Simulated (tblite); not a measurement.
**Geometry relaxation, with input and output: C₆H₁₁F₃Si (part 1 of 2)**

C₆H₁₁F₃Si, SMILES CC(C)(C)[SiH2]C(F)=C(F)F, computed with GFN2-xTB geometry optimisation, gas phase (tblite 0.8.0).

It belongs to a series of runs on one base structure; here: H on Si replaced by CF=CF2.

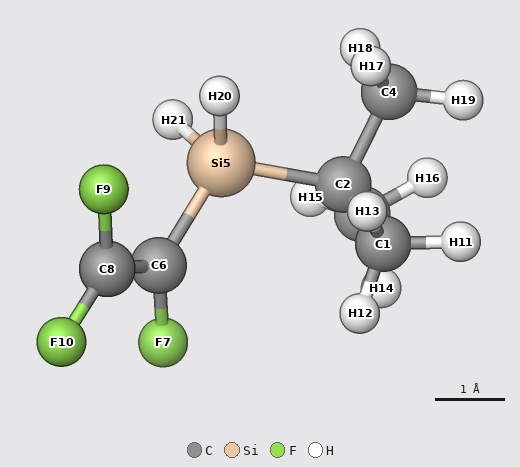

**Figure 1.** The structure as given in the input (ball-and-stick view, seen at a tilt; atoms are numbered from 1 in the order of the input). Bond lengths as drawn: C–C 1.35 to 1.53 Å, C–F 1.33 to 1.38 Å, C–H 1.08 to 1.14 Å, C–Si 1.84 to 1.86 Å and H–Si 1.47 to 1.49 Å.

### Key numbers

| quantity | value |
| --- | --- |
| outcome | converged |
| total energy | −934.7571 eV |
| hardware | 1 CPU thread, shared host |

### Input
```
{"job": {"kind": "relax", "xc": "GFN2-xTB", "basis": "xTB"}, "charge": 0, "multiplicity": 1}
C     -0.858300     0.994400     0.981800
C     -0.842700    -0.093800    -0.052000
C     -1.527700     0.229600    -1.313700
C     -1.610400    -1.256800     0.580500
Si     0.897000    -0.735400    -0.236700
C      2.164400     0.596600    -0.337000
F      2.005900     1.625600    -1.216600
C      3.267600     0.614200     0.433200
F      3.398600    -0.448700     1.307900
F      4.199500     1.562800     0.390200
H     -1.924300     1.199500     1.326400
H     -0.392000     1.916600     0.656400
H     -0.361500     0.596000     1.898400
H     -1.627200     1.338600    -1.448300
H     -1.130000    -0.259700    -2.195900
H     -2.604600    -0.123700    -1.186600
H     -1.055600    -1.567000     1.496400
H     -1.604400    -2.056300    -0.180600
H     -2.626100    -0.921100     0.831600
H      1.169700    -1.568000     0.963100
H      1.053200    -1.626400    -1.389500
```

The first line tells a small driver script what to run in tblite; the rest is the geometry in Å.

Run as:
```bash
OMP_NUM_THREADS=1 python <driver script> task.json out
```

### Output
```
step      E/eV     max force
  0    -933.89938    3.067
  1    -934.22485    1.286
  2    -934.31313    1.248
  3    -934.38596    0.621
  4    -934.46205    0.444
  5    -934.48807    0.413
  6    -934.50883    0.314
  7    -934.52690    0.338
  8    -934.54444    0.292
  9    -934.55714    0.236
 10    -934.56716    0.216
 11    -934.57576    0.213
 12    -934.58378    0.244
 13    -934.59163    0.219
 14    -934.59936    0.190
 15    -934.60649    0.216
 16    -934.61197    0.202
 17    -934.61519    0.146
 18    -934.61744    0.117
 19    -934.62013    0.190
 20    -934.62377    0.211
 21    -934.62833    0.226
 22    -934.63338    0.189
 23    -934.63860    0.205
 24    -934.64419    0.228
 25    -934.65059    0.220
 26    -934.65747    0.243
 27    -934.66421    0.161
 28    -934.67068    0.188
 29    -934.67644    0.179
 30    -934.68177    0.242
 31    -934.68746    0.198
 32    -934.69153    0.293
 33    -934.69728    0.261
 34    -934.70165    0.152
 35    -934.70660    0.110
 36    -934.70845    0.121
 37    -934.71253    0.150
 38    -934.71507    0.119
 39    -934.71751    0.097
 40    -934.71944    0.097
 41    -934.72108    0.099
 42    -934.72269    0.084
 43    -934.72425    0.081
 44    -934.72618    0.113
 45    -934.72838    0.149
 46    -934.73065    0.123
 47    -934.73251    0.094
 48    -934.73391    0.084
 49    -934.73494    0.082
 50    -934.73583    0.069
 51    -934.73637    0.037
 52    -934.73664    0.036
 53    -934.73681    0.038
 54    -934.73702    0.039
 55    -934.73727    0.037
 56    -934.73766    0.059
 57    -934.73815    0.067
 58    -934.73862    0.054
 59    -934.73892    0.042
 60    -934.73911    0.032
 61    -934.73930    0.041
 62    -934.73952    0.045
 63    -934.73972    0.030
 64    -934.73984    0.024
 65    -934.73993    0.024
 66    -934.74005    0.031
 67    -934.74023    0.040
 68    -934.74047    0.049
 69    -934.74073    0.043
 70    -934.74099    0.044
 71    -934.74127    0.044
 72    -934.74156    0.041
 73    -934.74177    0.038
 74    -934.74188    0.021
 75    -934.74195    0.021
 76    -934.74201    0.025
 77    -934.74210    0.027
 78    -934.74219    0.024
 79    -934.74228    0.023
 80    -934.74237    0.027
 81    -934.74248    0.029
 82    -934.74257    0.024
 83    -934.74264    0.018
 84    -934.74271    0.022
 85    -934.74281    0.036
 86    -934.74295    0.044
 87    -934.74308    0.034
 88    -934.74318    0.019
 89    -934.74324    0.017
 90    -934.74333    0.032
 91    -934.74346    0.045
 92    -934.74364    0.045
 93    -934.74379    0.025
 94    -934.74387    0.016
 95    -934.74393    0.018
 96    -934.74399    0.027
 97    -934.74408    0.025
 98    -934.74418    0.025
 99    -934.74429    0.029
100    -934.74445    0.031
101    -934.74473    0.056
102    -934.74517    0.069
103    -934.74563    0.053
104    -934.74594    0.033
105    -934.74611    0.028
106    -934.74626    0.034
107    -934.74656    0.052
108    -934.74707    0.062
109    -934.74746    0.129
110    -934.74813    0.041
111    -934.74838    0.036
112    -934.74859    0.036
113    -934.74877    0.033
114    -934.74905    0.035
115    -934.74936    0.029
116    -934.74951    0.042
117    -934.74963    0.043
118    -934.74976    0.030
119    -934.74994    0.034
120    -934.75007    0.026
121    -934.75019    0.026
122    -934.75032    0.022
123    -934.75046    0.022
124    -934.75057    0.021
125    -934.75061    0.035
126    -934.75066    0.019
127    -934.75070    0.017
128    -934.75082    0.017
129    -934.75092    0.021
130    -934.75111    0.026
131    -934.75127    0.022
132    -934.75137    0.042
133    -934.75144    0.032
134    -934.75153    0.017
135    -934.75164    0.023
136    -934.75171    0.022
137    -934.75179    0.019
138    -934.75187    0.024
139    -934.75199    0.022
140    -934.75210    0.021
141    -934.75217    0.018
142    -934.75221    0.035
143    -934.75228    0.022
144    -934.75235    0.016
145    -934.75257    0.016
146    -934.75266    0.020
147    -934.75277    0.018
148    -934.75284    0.014
149    -934.75290    0.016
150    -934.75295    0.019
151    -934.75303    0.021
152    -934.75313    0.023
153    -934.75322    0.019
154    -934.75331    0.018
155    -934.75339    0.020
156    -934.75348    0.022
157    -934.75353    0.018
158    -934.75358    0.017
159    -934.75362    0.014
160    -934.75371    0.018
161    -934.75378    0.019
162    -934.75389    0.025
163    -934.75398    0.025
164    -934.75409    0.021
165    -934.75421    0.024
166    -934.75434    0.023
167    -934.75446    0.023
168    -934.75453    0.036
169    -934.75469    0.031
170    -934.75486    0.034
171    -934.75514    0.048
172    -934.75529    0.029
173    -934.75540    0.024
174    -934.75550    0.023
175    -934.75563    0.025
176    -934.75581    0.028
177    -934.75602    0.028
178    -934.75617    0.026
179    -934.75624    0.024
180    -934.75631    0.021
181    -934.75640    0.022
182    -934.75651    0.020
183    -934.75657    0.026
184    -934.75663    0.029
185    -934.75672    0.029
186    -934.75684    0.024
187    -934.75696    0.018
188    -934.75703    0.017
189    -934.75707    0.010
190    -934.75709    0.009
```

### Trajectory as extended XYZ (Å, eV, eV/Å), 11 of the 191 frames kept, from step=0 to step=190
```
21
Properties=species:S:1:pos:R:3:forces:R:3 step=0 energy=-933.89938
C    -0.8583    0.9944    0.9818   -1.0630   0.3340   1.6070
C    -0.8427   -0.0938   -0.0520    0.0860  -0.6880   1.1520
C    -1.5277    0.2296   -1.3137   -2.6560   1.2670  -0.8640
C    -1.6104   -1.2568    0.5805    0.5910  -0.4580   0.1340
Si    0.8970   -0.7354   -0.2367    0.3080  -1.6520   0.1690
C     2.1644    0.5966   -0.3370    1.6310   1.2880   0.2320
F     2.0059    1.6256   -1.2166    0.0240  -0.4430   0.3480
C     3.2676    0.6142    0.4332   -1.3640  -0.8130  -0.3850
F     3.3986   -0.4487    1.3079    0.7020   1.7160  -0.7780
F     4.1995    1.5628    0.3902   -0.0340  -0.8620   0.6090
H    -1.9243    1.1995    1.3264    1.1330   0.0500  -0.5940
H    -0.3920    1.9166    0.6564    0.0050   0.0650   0.0660
H    -0.3615    0.5960    1.8984   -0.1010   0.5820  -0.5680
H    -1.6272    1.3386   -1.4483    0.4040  -0.9320  -0.2680
H    -1.1300   -0.2597   -2.1959    0.0560   0.2040  -0.0030
H    -2.6046   -0.1237   -1.1866    1.0410   0.4750  -0.5450
H    -1.0556   -1.5670    1.4964   -0.8480  -0.1310  -0.6230
H    -1.6044   -2.0563   -0.1806   -0.3570   0.0430   0.7850
H    -2.6261   -0.9211    0.8316    0.3230  -0.4360  -0.0480
H     1.1697   -1.5680    0.9631    0.1150   0.2980  -0.2620
H     1.0532   -1.6264   -1.3895    0.0040   0.0930  -0.1620
21
Properties=species:S:1:pos:R:3:forces:R:3 step=19 energy=-934.62013
C    -0.8964    0.9930    1.0044    0.0050  -0.0580  -0.0160
C    -0.8966   -0.1799    0.0176    0.1800   0.0030  -0.0610
C    -1.5633    0.2740   -1.2931    0.0350  -0.0240   0.0450
C    -1.6861   -1.3501    0.6173    0.0770   0.0920  -0.0530
Si    0.9107   -0.8060   -0.2445   -0.0540  -0.0130  -0.0280
C     2.1912    0.6008   -0.3292   -0.0640  -0.0280  -0.0030
F     1.9999    1.6011   -1.2176   -0.0200  -0.0370   0.0570
C     3.2812    0.6376    0.4192    0.0170   0.0420  -0.0020
F     3.5783   -0.3051    1.3100   -0.0430   0.0330  -0.0230
F     4.2285    1.5666    0.4261    0.0410   0.0510  -0.0320
H    -1.9147    1.2865    1.2526   -0.0290  -0.0010  -0.0090
H    -0.3923    1.8507    0.5640    0.0120   0.0260   0.0710
H    -0.3840    0.7245    1.9255   -0.0120   0.0120   0.0520
H    -1.4280    1.3444   -1.4348    0.0310  -0.0560  -0.0640
H    -1.1508   -0.2350   -2.1615   -0.0380  -0.0440   0.0120
H    -2.6321    0.0674   -1.2644    0.0060   0.0750   0.0190
H    -1.2191   -1.6884    1.5399   -0.0630  -0.0430  -0.0200
H    -1.7194   -2.1820   -0.0831   -0.0160  -0.0040   0.0510
H    -2.7063   -1.0442    0.8423   -0.0160  -0.0020  -0.0090
H     1.3470   -1.5809    0.9153   -0.0270  -0.0510   0.0010
H     1.0434   -1.5580   -1.4970   -0.0230   0.0280   0.0100
21
Properties=species:S:1:pos:R:3:forces:R:3 step=38 energy=-934.71507
C    -0.9081    0.9608    1.0623    0.0190  -0.0710  -0.0570
C    -0.8655   -0.2008    0.0606    0.0680  -0.0670  -0.0120
C    -1.4594    0.2646   -1.2728    0.0350   0.0070   0.0210
C    -1.7281   -1.3452    0.5983    0.0190  -0.0070   0.0080
Si    0.9260   -0.8654   -0.2278   -0.0860  -0.0420  -0.0040
C     2.1374    0.5980   -0.2822   -0.0320   0.0260  -0.0710
F     1.8351    1.5560   -1.1863    0.0000   0.0670  -0.0360
C     3.2651    0.7341    0.3926    0.0010  -0.0430   0.0170
F     3.6586   -0.1480    1.3057    0.0080  -0.0360   0.0260
F     4.1575    1.7121    0.2945   -0.0140   0.0350   0.0200
H    -1.9367    1.2992    1.1959    0.0480  -0.0330   0.0030
H    -0.3249    1.8067    0.7023    0.0140  -0.0340   0.0470
H    -0.5237    0.6498    2.0335    0.0100   0.0520  -0.0560
H    -0.9489    1.1498   -1.6375    0.0760   0.0540  -0.0490
H    -1.3772   -0.5156   -2.0256   -0.0460  -0.0030  -0.0220
H    -2.5120    0.5113   -1.1523   -0.0490   0.0190   0.0250
H    -1.3466   -1.7011    1.5521   -0.0090  -0.0380   0.0040
H    -1.7422   -2.1779   -0.1015    0.0000  -0.0110   0.0250
H    -2.7535   -1.0089    0.7477    0.0040   0.0010  -0.0080
H     1.3980   -1.7818    0.8113   -0.0310   0.0890   0.0100
H     1.0403   -1.4810   -1.5618   -0.0340   0.0340   0.1090
21
Properties=species:S:1:pos:R:3:forces:R:3 step=57 energy=-934.73815
C    -0.8764    0.9283    1.0647    0.0050   0.0010   0.0010
C    -0.8580   -0.2159    0.0458   -0.0260  -0.0120   0.0300
C    -1.4468    0.2817   -1.2780    0.0030  -0.0240   0.0620
C    -1.7269   -1.3586    0.5792   -0.0150   0.0010  -0.0060
Si    0.9265   -0.8677   -0.2268    0.0120  -0.0020   0.0140
C     2.1128    0.6171   -0.3293    0.0170   0.0030   0.0000
F     1.8046    1.5958   -1.2082   -0.0080   0.0090  -0.0130
C     3.2210    0.7532    0.3787    0.0080  -0.0040   0.0040
F     3.6126   -0.1593    1.2635    0.0040  -0.0100   0.0190
F     4.0966    1.7513    0.3480   -0.0260   0.0130  -0.0230
H    -1.8968    1.2800    1.2172    0.0140  -0.0220   0.0040
H    -0.2820    1.7718    0.7202    0.0020  -0.0040  -0.0050
H    -0.4850    0.5975    2.0250    0.0110   0.0210   0.0020
H    -0.8354    1.0724   -1.7043    0.0080   0.0160  -0.0240
H    -1.5150   -0.5334   -1.9936    0.0100   0.0040  -0.0540
H    -2.4491    0.6762   -1.1196   -0.0200   0.0150   0.0100
H    -1.3554   -1.7162    1.5378   -0.0140   0.0150  -0.0290
H    -1.7375   -2.1972   -0.1140    0.0000   0.0150   0.0010
H    -2.7527   -1.0179    0.7173    0.0090  -0.0110  -0.0020
H     1.3964   -1.6757    0.8951    0.0010  -0.0130   0.0070
H     1.0377   -1.5663   -1.5100    0.0060  -0.0110   0.0010
21
Properties=species:S:1:pos:R:3:forces:R:3 step=76 energy=-934.74201
C    -0.8534    0.9154    1.0719   -0.0030  -0.0060   0.0000
C    -0.8546   -0.2234    0.0460    0.0000   0.0000   0.0050
C    -1.4344    0.2993   -1.2717    0.0110  -0.0030   0.0120
C    -1.7435   -1.3593    0.5591    0.0010   0.0050  -0.0010
Si    0.9265   -0.8933   -0.2108   -0.0050   0.0160   0.0080
C     2.1028    0.5984   -0.3359    0.0010  -0.0010  -0.0020
F     1.7793    1.5625   -1.2267   -0.0010  -0.0100  -0.0070
C     3.2059    0.7700    0.3727   -0.0020   0.0030  -0.0020
F     3.6222   -0.1161    1.2729   -0.0110   0.0020  -0.0020
F     4.0512    1.7932    0.3215    0.0010  -0.0020  -0.0030
H    -1.8729    1.2452    1.2689   -0.0010  -0.0080   0.0030
H    -0.2921    1.7705    0.7009    0.0010  -0.0060   0.0080
H    -0.4121    0.5957    2.0143   -0.0060  -0.0020   0.0020
H    -0.8148    1.0900   -1.6873    0.0070   0.0110  -0.0040
H    -1.5093   -0.5006   -2.0048   -0.0040   0.0010  -0.0130
H    -2.4321    0.7045   -1.1059   -0.0010  -0.0060  -0.0090
H    -1.3898   -1.7279    1.5192   -0.0040   0.0050  -0.0010
H    -1.7513   -2.1913   -0.1417   -0.0040   0.0050   0.0020
H    -2.7679   -1.0110    0.6841    0.0010   0.0030   0.0020
H     1.3799   -1.6778    0.9341    0.0200  -0.0040   0.0150
H     1.0516   -1.6271   -1.4719   -0.0030  -0.0020  -0.0150
```

Hardware used: one thread of Arm Neoverse V2. The machine was shared with other jobs.
